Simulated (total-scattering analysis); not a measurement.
# Glassy 18P₂O₅–82SiO₂ (mol %): partial g(r) and coordination numbers

The sample is glassy 18P₂O₅–82SiO₂ (mol %) at 300 K, 63 atoms in a periodic box. The method: ab initio molecular dynamics, DFT, PBE, Gaussian and plane waves, DZVP-MOLOPT-SR basis, GTH potentials, 400 Ry, CSVR thermostat, no spin, fixed volume, run in CP2K. The density is 2.26 g/cm³. All curves are averages over 1.1 ps. That is long enough for bond lengths and angles, too short for slow changes of the network. How it was made: a classical glass (LAMMPS, Pedone potential, quenched from the melt at 100 K/ps at this volume), then run at 1000 K at this level. In so few picoseconds a glass can't settle as a real one does; its structure stays closer to the melt's.

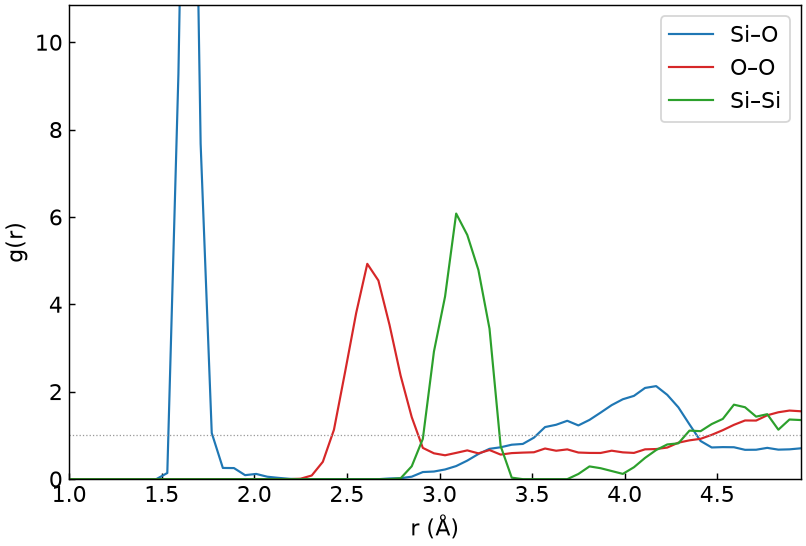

The first peak of Si–O runs out of the frame, up to g = 24. The Si–O curve has its first peak at 1.64 Å and its first minimum at 2.26 Å. Counting up to there gives 4.07 O atoms around each Si. The count from the other side follows from the composition: 4.07 × 0.222/0.682 = 1.33 Si around each O. Between this shell and the next g(r) falls nearly to zero, so the count doesn't depend on the exact end. Pairs with P aren't drawn. O–O and Si–Si pairs mostly aren't bonded: their first peaks are distances between second neighbours. Where g is still large at the end of a shell, the count depends much on where that end is set.

| pair a–b | first peak (Å) | end of the first shell (Å) | g there | b around a | a around b |
| --- | --- | --- | --- | --- | --- |
| Si–O | 1.64 | 2.26 | 0.00 | 4.07 | 1.33 |
| O–O | 2.62 | 3.06 | 0.58 | 6.41 | 6.41 |
| Si–Si | 3.11 | 3.52 | 0.00 | 3.00 | 3.00 |

Values given without a source come from calculations.

The run (CP2K, dynamics, PBE, Si14P6O43, 63 atoms, basis DZVP) took 47 min on 8 MPI ranks of Intel Xeon 6975P-C (Granite Rapids), shared host.
